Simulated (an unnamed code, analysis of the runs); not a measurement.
# Scatterers in a linear Mg-H chain, part 3 of 4

Which defect blocks the current most, and in which spin?

unnamed code; DFT PBE, plane waves, PAW; relaxation of a chain's period (the session's first sound run).

So far, absolute moment (μB): step 4 (relaxation of the scattering region) 4.46.

## Step 5: Transmission, spin collinear

This step: DFT PBE, plane waves, PAW; transmission of a junction in a chain (unnamed code).

The cell is now read as a scatterer between two semi-infinite leads, named by two sites one period apart. The scattering states in its self-consistent potential are matched to the leads' states at each energy. One point across is taken, as for a wire in vacuum.

File input.yaml:

```yaml
crystal:
  lattice:
    - [7.5, 0.0, 0.0]
    - [0.0, 7.5, 0.0]
    - [0.0, 0.0, 36.2034920225]
  atoms:
    - { symbol: Mg, position: [0.5, 0.5, -1.0e-10] }
    - { symbol: H, position: [0.5, 0.5, 0.0555555559] }
    - { symbol: Mg, position: [0.5, 0.5, 0.1111111109] }
    - { symbol: H, position: [0.5, 0.5, 0.1666666669] }
    - { symbol: Mg, position: [0.5, 0.5, 0.2222222219] }
    - { symbol: H, position: [0.5, 0.5, 0.2777777779] }
    - { symbol: Ir, position: [0.5, 0.5, 0.3249939751], spin: 0.62 }
    - { symbol: H, position: [0.5, 0.5, 0.3704919279] }
    - { symbol: Mg, position: [0.5, 0.5, 0.4788693166] }
    - { symbol: H, position: [0.5, 0.5, 0.5289260727] }
    - { symbol: Ir, position: [0.5, 0.5, 0.5741632326], spin: 0.46 }
    - { symbol: H, position: [0.5, 0.5, 0.6192151146] }
    - { symbol: Mg, position: [0.5, 0.5, 0.6666666669] }
    - { symbol: H, position: [0.5, 0.5, 0.7222222219] }
    - { symbol: Mg, position: [0.5, 0.5, 0.7777777779] }
    - { symbol: H, position: [0.5, 0.5, 0.8333333329] }
    - { symbol: Mg, position: [0.5, 0.5, 0.8888888889] }
    - { symbol: H, position: [0.5, 0.5, 0.9444444444] }
magnetization:
  spin_polarized: true
kpoints:
  mp_grid: { grid: [1, 1, 4] }
scf:
  occupations: { method: fermi_dirac, width: 0.05 }
hamiltonian:
  xc: pbe
output:
  transmission:
    e_range: [-2, 2]
    de: 0.035
    kmesh: [1, 1]
    reduced_basis: true
    leads: [[16, 0]]
  dos: { projected: true, e_range: [-4, 3] }
  write_potential: true
  write_density: true
  volumetric_format: npy
```

Run with:

```
$ dft run input.yaml --threads 4 --pin off --max-ram 8192MiB --backend cpu --events-out ev --progress --plain --runs-dir out
```

Numbers of over 12 decimals in the logs are rounded to 6 here.

The program printed:

```text
[...]
Crystal: 18 atoms, lattice volume = 2036.446 Å³
Basis set: ecut = 420 eV, 39865 PW (Γ)
Bands: 76, of which v1, the nominal top of the filled ones, is band 57 counted from 1 (56 counted from 0)
Symmetry: 8 space group operations
[...]
k-points: 3 of 4 (time reversal used)
[...]
Starting moments: Σ|m| = 1.08 μB on 2 of 18 sites
[...]
SCF iter   1: F=—  HF=-37463.546546 eV  |F-HF|=—  |Δ(HF+E_count)|=         —  Δρ=1.52e-2 (↑1.46e-2 ↓1.52e-2)  dr2=1.02e2  dr2_m=5.03e-2  M=0.857 μB ∫|m|=0.928 μB  β_m=0.30  ethr=3.10e-3  ⟨swp⟩=18.5  Hψ=2727  notcnv=0  defer=3
[...]
SCF iter  56: F=-37458.977495 eV  HF=-37458.977495 eV  |F-HF|=4.54e-9  |Δ(HF+E_count)|=   2.40e-9  Δρ=3.22e-7 (↑1.65e-7 ↓3.22e-7)  dr2=7.22e-9  dr2_m=7.58e-10  M=3.978 μB ∫|m|=4.459 μB  ethr=9.68e-12  ⟨swp⟩=1.0  Hψ=1056  notcnv=0
SCF 1 converged in 56 iterations: F = -37458.977495 eV  dr2 = 7.22e-9
[...]
transmission: 90 of 540 steps passed
transmission: 135 of 540 steps passed
[...]
transmission: 540 of 540 steps passed
Symmetry: 4 space group operations
[...]
SCF iter   3: F=—  HF=-37458.970674 eV  |F-HF|=—  |Δ(HF+E_count)|=   4.48e-1  Δρ=4.11e-4 (↑3.47e-4 ↓4.11e-4)  dr2=8.62e-2  dr2_m=4.39e-4  M=3.966 μB ∫|m|=4.433 μB  ethr=8.85e-7  ⟨swp⟩=1.0  Hψ=1486  notcnv=0
an SCF along what the orbitals of the run's state read of its open shells (or to have them read: on a GPU, or by another smearing), with 4 of the crystal's symmetry operations given up, reached no lower state that the run goes on to. This is no proof of a minimum
WARN: The output density's exchange-correlation potential varies sharply where the density is thin. Do not read a vacuum level from v_tot or v_xc, or from such a field of the output density. On a cell that repeats whose density bears no net charge and no dipole along the vacuum's axis use v_es (v_loc + v_h of the components); under efield.dipole_correction with no amplitude use v_es + v_field, which holds any externa [...]
SCF converged after 56 iterations
an eigenvalue changed by more than its tolerance at an iteration that met the thresholds in force, so the SCF went on 1 time: the last check found none over its tolerance
Magnetization: 3.9777 μB (58.4888 up, 54.5112 down)
Absolute magnetization: 4.4598 μB (∫|ρ↑−ρ↓|, with the PAW one-centre terms)
[...]
Per-site moments (μB) at R_I (Å): [(-0.00118703, 0.829663), (4.607552016858458e-5, 0.829663), (0.00129825, 0.829663), (-0.000268189, 0.829663), (-0.00487193, 0.829663), (-0.012696, 0.705124), (0.617811, 0.679464), (-0.011619, 0.679464), (0.043369, 0.747545), (0.019779, 0.675569), (0.458961, 0.672802), (0.000338579, 0.672802), (-0.00216175, 0.708639), (-0.00457195, 0.829663), (0.00104326, 0.829663), (0.00242732, 0.829663), (-0.000552207, 0.829663), (-0.00136276, 0.829663)]
Free energy (F): -37458.977495 eV
[...]
Internal energy: -37458.855121 eV  (E = F + TS)
E sigma→0 (E₀):  -37458.916308 eV
Entropy (-TS):   -0.122374 eV (-6.799 meV/atom)
Fermi energy:    -1.937170 eV
[...]
--- Band table (eV; the first three rows and the last of 6) ---
  k-point 0 ↑: bands = [... 53 lower, -2.8242, -2.8242, -2.6386, -2.6294, -2.4025, -1.9579, -1.4110, -1.1013, ... 15 higher]
  k-point 1 ↑: bands = [... 53 lower, -2.8242, -2.8242, -2.6386, -2.6034, -2.4407, -1.9347, -1.4256, -1.0956, ... 15 higher]
  k-point 2 ↑: bands = [... 53 lower, -2.8242, -2.8242, -2.6386, -2.5563, -2.4986, -1.9123, -1.4407, -1.0902, ... 15 higher]
  k-point 2 ↓: bands = [... 53 lower, -2.0093, -1.9720, -1.8216, -1.5871, -1.4274, -1.3872, -1.3549, -1.0929, ... 15 higher]
--- Transmission ---
  basis      : 497 plane waves across, 45 finite elements along
  points     : 1, standing for a mesh of 1 x 1
[...]
crystal 0  : H1Mg1, at the sites [16, 0], period 4.0226 Å, over 24.14 Å; its Hamiltonian steps by up to 125.0 meV: too much for a lead, lay more layers or, if its atoms are ordered, name the step of that order
[...]
filled         : 1.7 meV over the level at which it is neutral
    channels       : 1.000000e0 up, 1.000000e0 down
[...]
junction   : crystal 0 to crystal 0, 1.70 to 33.88 Å
    transmission   : 1.634638e-2 up, 2.838836e-4 down
    error estimate : 2.184176e-6 up, 1.044562e-7 down from the reduction of the transverse basis, at the most 1.152435e-4 at -0.600000 eV
    conductance    : 1.3456e12 S/m² at 300 K (1.3080e12 on every other energy)
    error estimate : 2.8 % from the energy spacing and 0.0 % from band edges of the leads and from resonances (wavevectors taken as independent; lower de), 0.0 % from the reduction of the transverse basis, 162.5 % from the steps of its leads' Hamiltonians or their offsets (lay more layers), 0.1 % from the distance to neutral
    resistance     : 7.3255e-1 Ω µm² beyond half of each lead's own
```

Wall time 83 s (4 threads of AMD EPYC 9R45, shared host); peak memory 3.5 GiB.

This step gave:

| Item | Value |
| --- | --- |
| energy at zero smearing | -37458.9163 eV |
| total moment | 3.978 μB |
| absolute moment | 4.460 μB |
| transmission at the energy nearest the Fermi level, spin up | 0.01635 |
| transmission at the energy nearest the Fermi level, spin down | 2.84e-4 |
| channels at the energy nearest the Fermi level, spin up | 1 |
| channels at the energy nearest the Fermi level, spin down | 1 |
| step of the lead's Hamiltonian | 125 meV |
| conductance of the junction | 0.009769 G₀ |

Transmission against energy, zero at the Fermi level:

```
energy (eV)  spin up  spin down
     -2.000        0          0
     -1.790        0          0
     -1.615        0          0
     -1.405        0          0
     -1.195  0.00121     2.5e-4
     -0.985   2.3e-4    0.00194
     -0.810  0.00930    0.00858
     -0.600    0.771     0.0520
     -0.495    0.139     0.0774
     -0.390   0.0540     0.0550
     -0.215   0.0254     0.0184
     -0.005   0.0163     2.8e-4
      0.205   0.0133     3.2e-5
      0.345   0.0128      0.383
      0.415   0.0127      0.123
      0.590   0.0123     0.0323
      0.800        0          0
      1.010   5.1e-8     2.6e-8
      1.185   8.4e-7     4.4e-7
      1.395   8.1e-6     3.4e-6
      1.605   3.9e-5     9.5e-6
      1.815   2.3e-4     2.7e-5
```

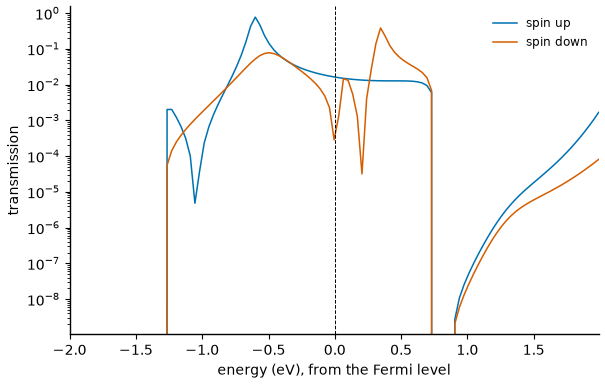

Transmission against energy.

Open channels of the lead against energy, zero at the Fermi level:

```
energy (eV)  spin up  spin down
    -1.5100        0          0
    -1.2650        1          1
    -0.9850        1          1
    -0.7400        1          1
    -0.4950        1          1
    -0.2500        1          1
    -0.0050        1          1
     0.2400        1          1
     0.4850        1          1
     0.7650        0          0
     1.0100        2          2
     1.2550        2          2
     1.5000        2          2
     1.7450        2          2
```

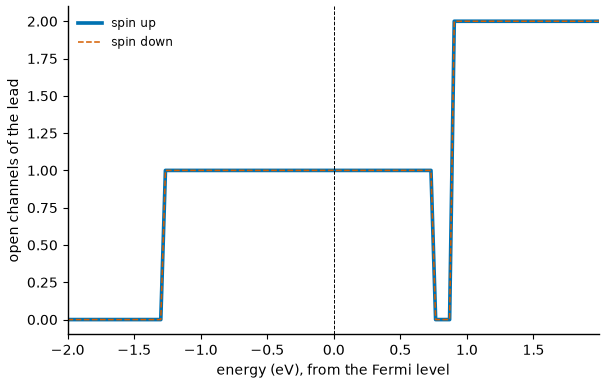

Open channels of the lead against energy.

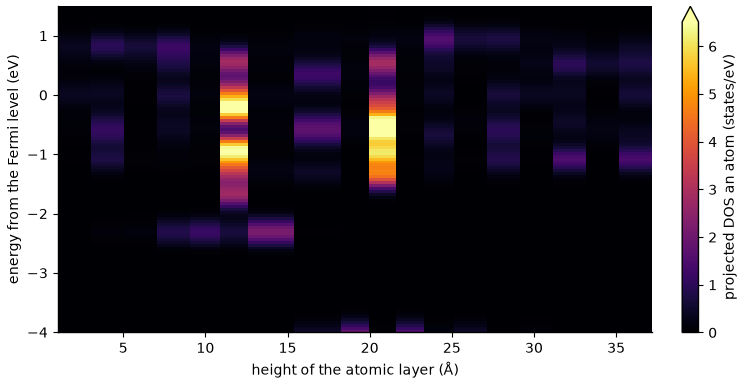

Projected DOS an atom over height of the atomic layer and energy from the Fermi level.  broadened by a Gaussian of 0.15 eV, since few k-points sample the long cell.

Site moment by atom:

```
atom  site moment (μB)
 Mg1            -0.001
  H2             0.000
 Mg3             0.001
  H4             0.000
 Mg5            -0.005
  H6            -0.013
 Ir7             0.618
  H8            -0.012
 Mg9             0.043
 H10             0.020
Ir11             0.459
 H12             0.000
Mg13            -0.002
 H14            -0.005
Mg15             0.001
 H16             0.002
Mg17            -0.001
 H18            -0.001
```

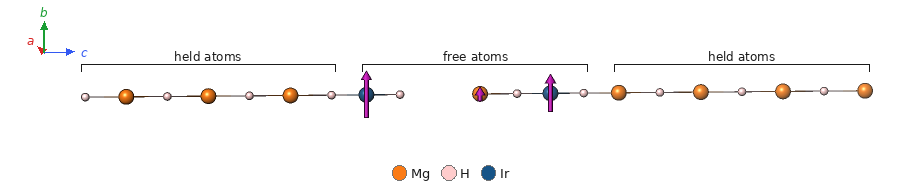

Site moment as arrows, the longest 0.618 μB. Up and down stand for the sign. Arrows give size and sign along the axis of quantisation, drawn up and down the page. Each arrow also spans its atom, so small moments look longer than they are. Some periodic images of atoms are drawn too.

By hand: the program gives 1.3456 × 10^12 S/m² over the cell's cross-section of 56.25 Å² = 5.625 × 10^-19 m², so one cell conducts 7.569 × 10^-7 S. Divided by G0 = 2e²/h = 7.748 × 10^-5 S this is 0.00977 G0, a resistance of 1321 kΩ.

The conductance is 0.00977 G₀, with 1 spin-up and 1 spin-down channels open in the lead. The lead's Hamiltonian steps by 125.0 meV, which the program calls too much for a lead. The largest term of the program's error estimate is 162 %.

## Step 6: Conductance and thermopower from T(E)

This step: Landauer integrals over the computed T(E), interpolated linearly between its energies (analysis of the runs above).

Conductance and thermopower are moments of T(E) over the thermal window; sliding the window along E stands for a gate that leaves T(E) rigid.

This step gave:

```yaml
conductance_at_300_k_interpolated_from_t_e: 0.009890 G₀
thermopower_at_300_k: -2.800 μV/K
lorenz_number_over_l0: 1.232
spin_polarisation_of_the_transmission: 94.76 %
```

T(E) held rigid; rough near sharp steps of T(E). Table of conductance at 300 K by shift of the leads' level:

```
shift of the leads' level (eV)  conductance at 300 K (G₀)
                          -1.0                    0.00110
                          -0.8                     0.0142
                          -0.6                      0.266
                          -0.4                     0.0616
                          -0.2                     0.0211
                           0.0                    0.00989
                           0.2                     0.0116
                           0.4                     0.0937
                           0.6                     0.0217
                           0.8                    0.00104
```

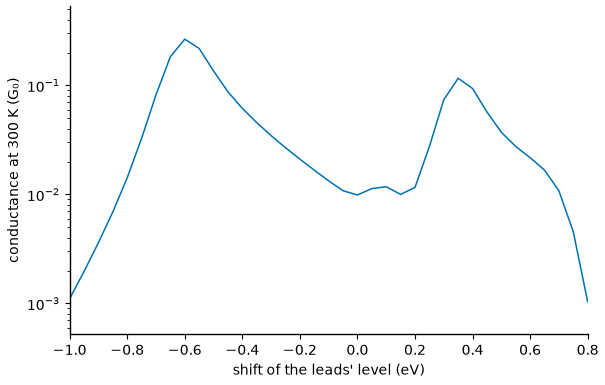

Conductance at 300 K, plotted against shift of the leads' level.

T(E) held rigid; rough near sharp steps of T(E). Thermopower at 300 K against shift of the leads' level:

```
shift of the leads' level (eV)  thermopower at 300 K (μV/K)
                          -1.0                        -85.8
                          -0.8                         -135
                          -0.6                        -9.74
                          -0.4                         49.9
                          -0.2                         35.1
                           0.0                        -2.80
                           0.2                         -105
                           0.4                         50.6
                           0.6                         36.7
                           0.8                          291
```

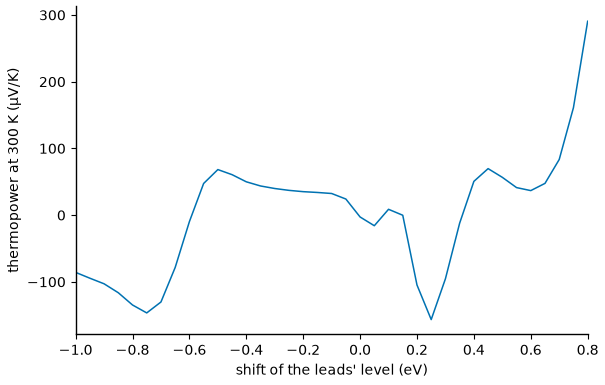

Thermopower at 300 K, plotted against shift of the leads' level.

The two levels move by half the bias each and T(E) is held rigid. The current from the zero-bias T(E) by bias:

```
bias (V)  current from the zero-bias T(E) (μA)
   0.000                                     0
   0.100                                0.0799
   0.200                                 0.172
   0.300                                 0.272
   0.400                                 0.385
   0.500                                 0.545
   0.600                                 0.849
   0.700                                  1.39
   0.800                                  2.02
   0.900                                  2.59
   1.000                                  3.19
   1.100                                  3.99
   1.200                                  5.06
   1.300                                  6.04
   1.400                                  6.59
   1.500                                  6.82
   1.600                                  6.92
   1.700                                  6.96
   1.800                                  6.98
   1.900                                  6.99
   2.000                                  7.00
```

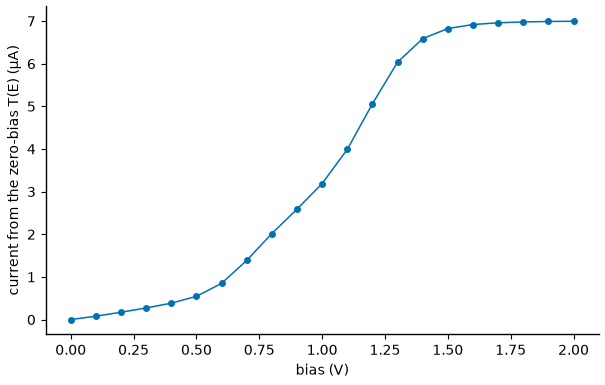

Current from the zero-bias T(E), plotted against bias.

By hand, Mott's formula: S = −(π²k²T/3e) d ln T/dE, and π²k²T/3e = 7.33 μV/K × eV at 300 K. The computed T is 0.0231 at -0.075 eV and 0.0296 at +0.065 eV (both spins added), so d ln T/dE ≈ 1.76 per eV and S ≈ -12.9 μV/K, against -2.80 from the integrals.

The thermopower is -2.80 μV/K. The Lorenz ratio is 1.23, where the Wiedemann-Franz law gives 1. Moving the level by up to 0.1 eV either way gives -16 to 32 μV/K.

## Step 7: Transmission between the leads, spin none

This step: DFT PBE, plane waves, PAW; transmission of a junction in a chain (unnamed code).

System of this step: linear Mg-H chain, one atom moved sideways, not relaxed. The cell holds 18 atoms: 9 Mg and 9 H. Cell: a = 7.500 Å, b = 7.500 Å, c = 36.203 Å, α = 90.0°, β = 90.0°, γ = 90.0°. Regions: held atoms, 12 atoms (6 Mg and 6 H); free atoms, 6 atoms (3 Mg and 3 H). Vacuum lies along a and b. The structure's axis is c.

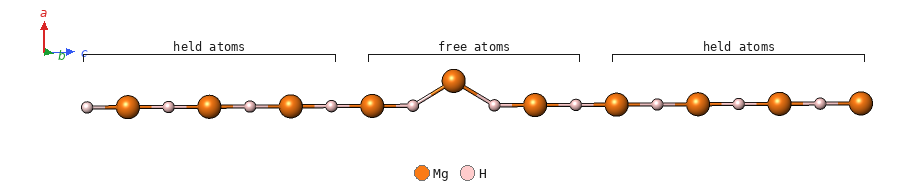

The cell of this step (magnesium orange, hydrogen pink). Some periodic images of atoms are drawn too.

The transmission is computed for this geometry, without spin, unlike the transmission run before.

input.yaml, the sections that differ from step 5:

```yaml
crystal:
  lattice:
    - [7.5, 0.0, 0.0]
    - [0.0, 7.5, 0.0]
    - [0.0, 0.0, 36.2034920225]
  atoms:
    - { symbol: Mg, position: [0.5, 0.5, 0.0] }
    - { symbol: H, position: [0.5, 0.5, 0.055555556] }
    - { symbol: Mg, position: [0.5, 0.5, 0.111111111] }
    - { symbol: H, position: [0.5, 0.5, 0.166666667] }
    - { symbol: Mg, position: [0.5, 0.5, 0.222222222] }
    - { symbol: H, position: [0.5, 0.5, 0.277777778] }
    - { symbol: Mg, position: [0.5, 0.5, 0.333333333] }
    - { symbol: H, position: [0.5, 0.5, 0.388888889] }
    - { symbol: Mg, position: [0.66, 0.5, 0.444444444] }
    - { symbol: H, position: [0.5, 0.5, 0.5] }
    - { symbol: Mg, position: [0.5, 0.5, 0.555555556] }
    - { symbol: H, position: [0.5, 0.5, 0.611111111] }
    - { symbol: Mg, position: [0.5, 0.5, 0.666666667] }
    - { symbol: H, position: [0.5, 0.5, 0.722222222] }
    - { symbol: Mg, position: [0.5, 0.5, 0.777777778] }
    - { symbol: H, position: [0.5, 0.5, 0.833333333] }
    - { symbol: Mg, position: [0.5, 0.5, 0.888888889] }
    - { symbol: H, position: [0.5, 0.5, 0.944444444] }
# kpoints, scf, hamiltonian, output: as in step 5
# magnetization: removed
```

The program printed:

```text
[...]
Crystal: 18 atoms, lattice volume = 2036.446 Å³
Basis set: ecut = 420 eV, 39865 PW (Γ)
Bands: 68, of which v1, the nominal top of the filled ones, is band 50 counted from 1 (49 counted from 0)
Symmetry: 4 space group operations
[...]
k-points: 3 of 4
[...]
SCF iter   1: F=—  HF=-17441.898586 eV  |F-HF|=—  |Δ(HF+E_count)|=         —  Δρ=2.41e-3  dr2=1.02e0  ethr=1.77e-3  ⟨swp⟩=23.0  Hψ=1554  notcnv=0  defer=2
[...]
SCF iter   8: F=-17441.861502 eV  HF=-17441.861502 eV  |F-HF|=2.76e-8  |Δ(HF+E_count)|=   1.54e-7  Δρ=1.09e-6  dr2=4.95e-8  ethr=1.01e-10  ⟨swp⟩=20.7  Hψ=920  notcnv=0
SCF 1 converged in 8 iterations: F = -17441.861502 eV  dr2 = 4.95e-8
[...]
transmission: 45 of 270 steps passed
transmission: 90 of 270 steps passed
[...]
transmission: 270 of 270 steps passed
[...]
SCF converged after 8 iterations
Free energy (F): -17441.861502 eV
[...]
Internal energy: -17441.803017 eV  (E = F + TS)
E sigma→0 (E₀):  -17441.832260 eV
Entropy (-TS):   -0.058485 eV (-3.249 meV/atom)
Fermi energy:    -1.477289 eV
[...]
--- Band table (eV) ---
  k-point 0: bands = [... 46 lower, -2.5494, -2.0635, -1.9873, -1.4003, -1.1728, -0.8883, -0.7405, -0.7266, ... 14 higher]
  k-point 1: bands = [... 46 lower, -2.4834, -2.2007, -1.8471, -1.4737, -1.1352, -0.8861, -0.7559, -0.7172, ... 14 higher]
  k-point 2: bands = [... 46 lower, -2.3720, -2.3385, -1.7323, -1.5686, -1.1067, -0.8833, -0.7673, -0.7125, ... 14 higher]
--- Transmission ---
  basis      : 497 plane waves across, 45 finite elements along
  points     : 1, standing for a mesh of 1 x 1
[...]
crystal 0  : Mg1H1, at the sites [16, 0], period 4.0226 Å, over 34.19 Å; its Hamiltonian steps by up to 42.8 meV: too much for a lead, lay more layers or, if its atoms are ordered, name the step of that order
[...]
filled         : 13.4 meV under the level at which it is neutral
    channels       : 1.000000e0 a spin
[...]
junction   : crystal 0 to crystal 0, -1.70 to 30.48 Å
    transmission   : 4.351313e-1 a spin
    error estimate : 1.087906e-4 a spin from the reduction of the transverse basis, at the most 1.333549e-3 at 0.730000 eV
    conductance    : 5.9250e13 S/m² at 300 K (5.9165e13 on every other energy)
[...]
resistance     : 9.6180e-3 Ω µm² beyond half of each lead's own
```

The job ended after 11 s (4 threads; peak memory 2 GiB).

Numbers from this step:

- energy at zero smearing: -17441.8323 eV
- transmission at the energy nearest the Fermi level, one spin: 0.4351
- step of the lead's Hamiltonian: 42.8 meV
- conductance of the junction: 0.4301 G₀

Transmission, one spin against energy, zero at the Fermi level:

```
energy (eV)  transmission, one spin
    -2.0000                       0
    -1.7550                       0
    -1.5100                       0
    -1.2650                  0.0175
    -0.9850                   0.812
    -0.7400                   0.993
    -0.4950                   0.855
    -0.2500                   0.669
    -0.0050                   0.435
     0.2400                   0.198
     0.4850                  0.0197
     0.7650                       0
     1.0100                  0.0331
     1.2550                   0.226
     1.5000                   0.350
     1.7450                   0.676
```

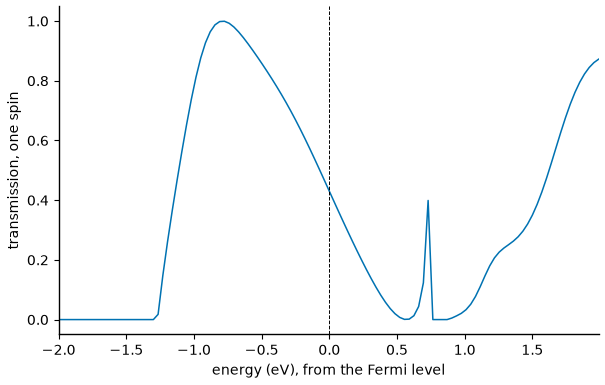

Transmission, one spin against energy.

[end of part 3 of 4]

[Logs are printed without paths, hosts, clocks, repeated set-up lines and the standing remarks that a program may print on its own settings, such as how far it seeks lower states.]

[Hosts, paths, dates, database ids (printed as entryN), source tags and the programs' standing remarks are cut or masked in the printed files.]
